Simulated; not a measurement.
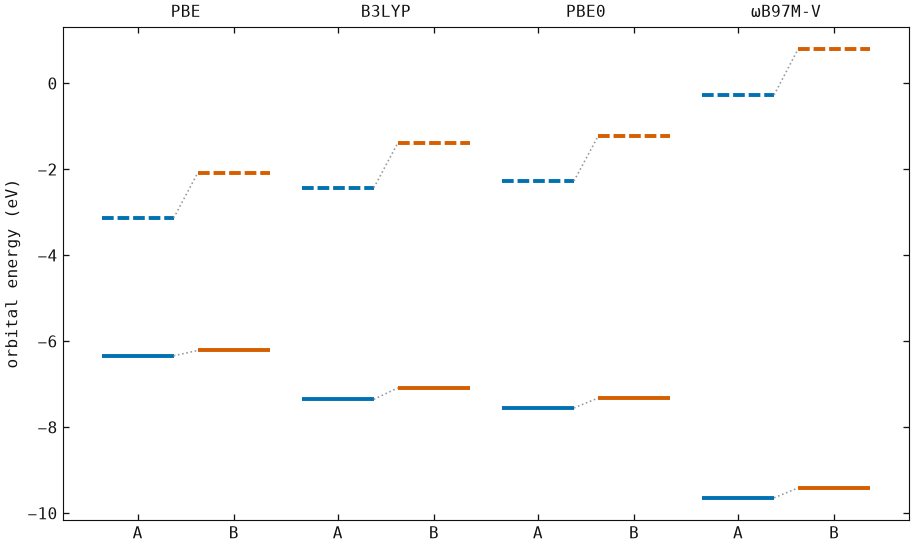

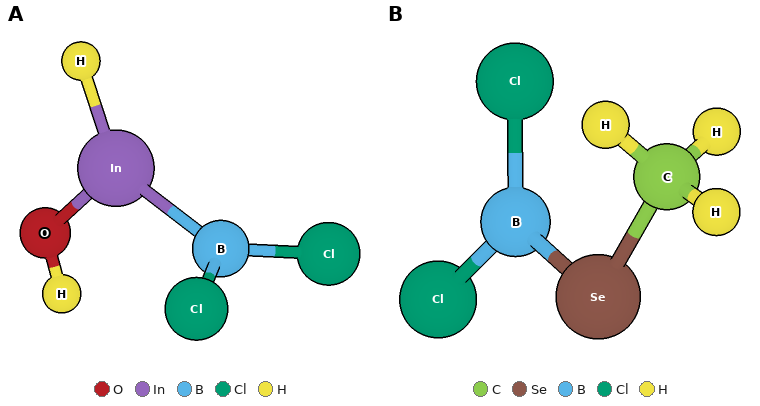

One change: A, InBH₂OCl₂ (SMILES [OH][InH][B](Cl)Cl), becomes B, CH₃BCl₂Se (SMILES C[Se]B(Cl)Cl). InH₂O (bound through In) on B is replaced by CH₃Se (bound through Se). HOMO (solid) and LUMO (dashed) computed in def2-TZVPP at PBE0-D4/def2-TZVP geometries, both minima by their frequencies, gas phase. Empty levels above zero depend strongly on the basis.

Q: What does the change do to HOMO and LUMO?

A: PBE: the HOMO rises by 0.12 eV, the LUMO rises by 1.05 eV, and the separation goes from 3.21 to 4.13 eV. B3LYP: the HOMO rises by 0.27 eV, the LUMO rises by 1.04 eV, and the separation goes from 4.92 to 5.70 eV. PBE0: the HOMO rises by 0.23 eV, the LUMO rises by 1.04 eV, and the separation goes from 5.28 to 6.09 eV. ωB97M-V: the HOMO rises by 0.23 eV, the LUMO rises by 1.07 eV, and the separation goes from 9.37 to 10.21 eV.

Q: Do the functionals agree on the effect?

A: They agree on the direction for both levels; the HOMO shift lies between 0.12 and 0.27 eV and the LUMO shift between 1.04 and 1.07 eV, while the separations themselves differ by up to 6.2 eV between functionals.

Caveats: core potentials past krypton; spin-orbit coupling is left out, and with In it can shift these values; one conformer of each flexible molecule.
